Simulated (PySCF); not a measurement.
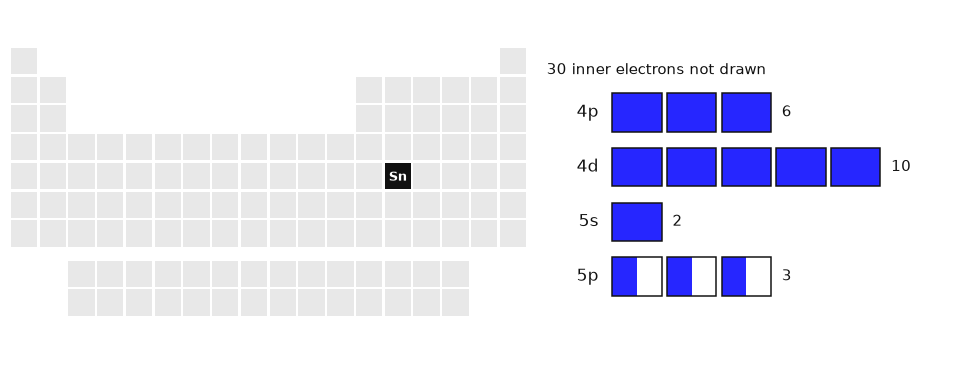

Left, the place of tin in the periodic table; right, the outer shells of the nominal configuration: a box for each of the 2l + 1 orbitals, shaded by the share of the shell that is filled, with the electron count at the right.

# Atomic calculation, with input and output: Sn⁻

Sn⁻, configuration 1s2 2s2 2p6 3s2 3p6 3d10 4s2 4p6 4d10 5s2 5p3, multiplicity 4. Computed at this level: unrestricted BP86, aug-cc-pwCVTZ-DK3, spin-free X2C-1e, Gaussian nucleus (PySCF).

**Input**
```python
from pyscf import gto, scf, dft, mp, cc
import basis_set_exchange as bse
mol = gto.M(atom="Sn 0 0 0", charge=-1, spin=3, symmetry="D2h",
            basis=gto.basis.parse(bse.get_basis("aug-cc-pwCVTZ-DK3", elements=["Sn"], fmt="nwchem")),
            nucmod="G")
mf = dft.UKS(mol, xc="B88,P86").sfx2c1e()
mf.irrep_nelec = {'Ag': (9, 9), 'B1g': (2, 2), 'B2g': (2, 2), 'B3g': (2, 2), 'B1u': (4, 3), 'B2u': (4, 3), 'B3u': (4, 3)}
mf.kernel()
```

The script is an equivalent of what the driver set up; the driver started from orbitals of its own, so the log can be shorter than this script's would be, and it computed the properties (radii, ⟨L²⟩, response) afterwards. It held the occupations shell by shell, which the script's counts by irreducible representation don't always enforce.

**The program's output (extracts)**
```
damping factor = 0
level_shift factor = 0
DIIS = <class 'pyscf.scf.diis.CDIIS'>
diis_start_cycle = 1
diis_space = 10
diis_damp = 0
SCF conv_tol = 1e-09
SCF conv_tol_grad = None
number electrons alpha = 27  beta = 24
XC functionals = B88,P86
    A. D. Becke.,  Phys. Rev. A 38, 3098 (1988)
    J. P. Perdew.,  Phys. Rev. B 33, 8822 (1986)
cycle= 1 E= -6177.06197250959  delta_E= -0.0231  |g|= 0.0533  |ddm|= 0.572
cycle= 2 E= -6177.06199780159  delta_E= -2.53e-05  |g|= 0.0188  |ddm|= 0.12
cycle= 3 E= -6177.06213009601  delta_E= -0.000132  |g|= 0.0159  |ddm|= 0.0858
cycle= 4 E= -6177.06229751096  delta_E= -0.000167  |g|= 0.00221  |ddm|= 0.0299
cycle= 5 E= -6177.06230074687  delta_E= -3.24e-06  |g|= 0.000162  |ddm|= 0.0063
cycle= 6 E= -6177.0623007837  delta_E= -3.68e-08  |g|= 1.15e-05  |ddm|= 0.000699
cycle= 7 E= -6177.06230078387  delta_E= -1.75e-10  |g|= 4.83e-07  |ddm|= 6.71e-05
converged SCF energy = -6177.06230078387  <S^2> = 3.7508001  2S+1 = 4.0004
```

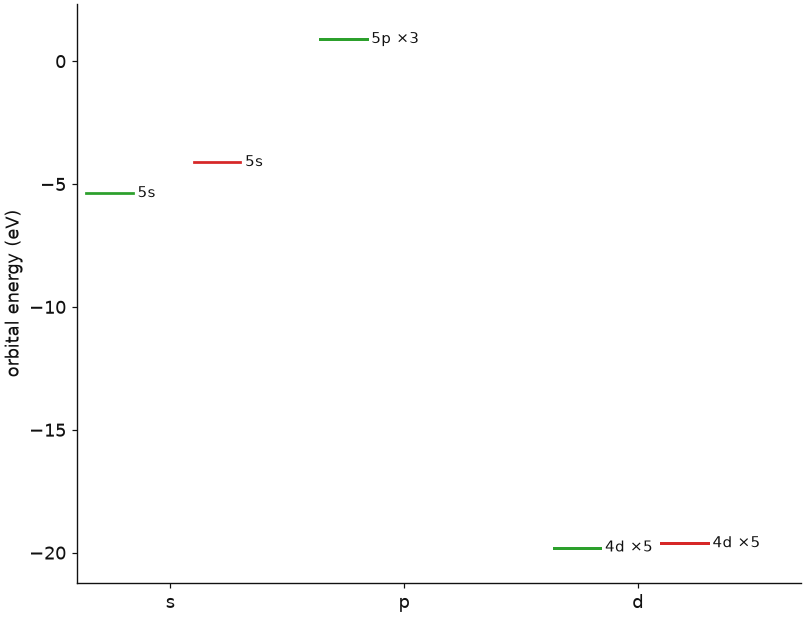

Orbital energies of the mean field, from the top down to −19.8 eV, by angular momentum, α spin at the left of each column and β at the right; ×n counts the orbitals under one label. The highest filled orbital is 5p α at 0.884 eV, the lowest empty one p β at 2.07 eV. A filled level above zero isn't a property of the atom (see the remarks).

**Key numbers**

| quantity | value |
| --- | --- |
| outcome | converged; a filled orbital lies above zero |
| total energy | −6177.0623 hartree |
| ⟨S²⟩ | 3.751 |
| SCF iterations | 7 |
| hardware | 1 CPU thread, shared host |
| CPU time | 1.5 s (integrals apart) |

**Remarks**

The highest filled orbital (5p, 0.884 eV) lies above zero. That is common for anions, where the functional's self-interaction leaves the outer electrons unbound; only the finite basis holds them, so such levels depend on it.
